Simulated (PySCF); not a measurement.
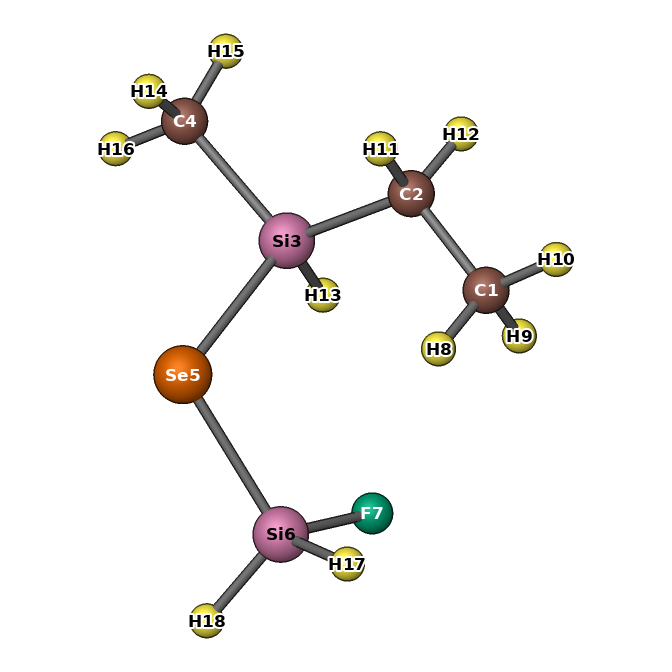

The questions are on ESP-fitted charges. The geometry was computed by an optimisation with GFN2-xTB. No frequency run is at hand to confirm it as a minimum. Level of theory: PBE0/pcSseg-1, gas phase (PySCF 2.14.0).

### Which atom carries the highest charge (most positive or least negative)?

Si6 (0.58 e).

### And the lowest?

C4 (−0.71 e).

Give the ESP-fitted charges atom by atom.

| atom | value (e) |
| --- | --- |
| C1 | −0.15 |
| C2 | −0.15 |
| Si3 | 0.55 |
| C4 | −0.71 |
| Se5 | −0.38 |
| Si6 | 0.58 |
| F7 | −0.30 |
| H8 | 0.01 |
| H9 | 0.06 |
| H10 | 0.06 |
| H11 | 0.05 |
| H12 | 0.06 |
| H13 | −0.10 |
| H14 | 0.21 |
| H15 | 0.18 |
| H16 | 0.19 |
| H17 | −0.07 |
| H18 | −0.07 |

The geometry is semi-empirical. Around Se, Si such bond lengths and angles can be off by a tenth of an ångström or more and by several degrees, and values that hang on the shape move with them.

The PBE0/pcSseg-1 NMR shielding run behind this (18 atoms in its input) took 95 s on one thread of Arm Neoverse N1, with a peak memory of 1 GiB. The host was shared, so the time is rough.
